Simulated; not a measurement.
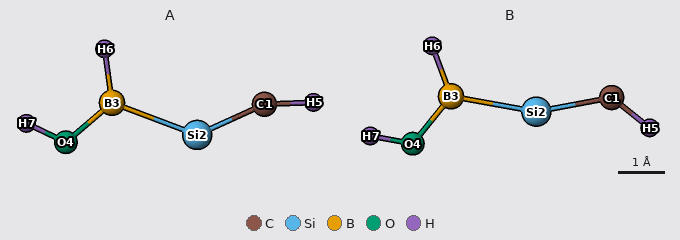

Two geometries of CH3BOSi, drawn at one scale. One is the start of a relaxation, the other its converged end. A ball-and-stick model, seen face on.

Computed with RKS B3LYP/def2-SVP. (no spin polarisation; force threshold 0.02 eV/Å; at most 40 steps)

Q: Which geometry has the lower energy?

A: Structure A is the relaxed one. The run prepares the start of a later molecular dynamics calculation, from a guessed geometry. Over 8 accepted moves (9 points after the start) the energy falls by 8.75 kcal/mol. Largest force component: 2.8 eV/Å at the start, 0.013 eV/Å at the end. The line search rejected the trial step at point 4 of the run, counted from 0. The largest move after the best rigid fit is that of H5, 0.57 Å. By element the largest moves are H 0.57 Å, Si 0.52 Å, C 0.22 Å, O 0.16 Å, B 0.15 Å. Some distances before and after: Si2–B3 1.918 → 2.015 Å, C1–Si2 1.696 → 1.636 Å, B3–H6 1.193 → 1.207 Å, O4–H7 0.956 → 0.968 Å. Among the angles between lasting bonds that change: Si2–C1–H5 130.8° → 157.6°, C1–Si2–B3 159.2° → 134.7°, B3–O4–H7 118.5° → 113.7°. The run took 29 s on 1 thread of Arm Neoverse V1, on a shared host, peak memory 0.16 GiB.
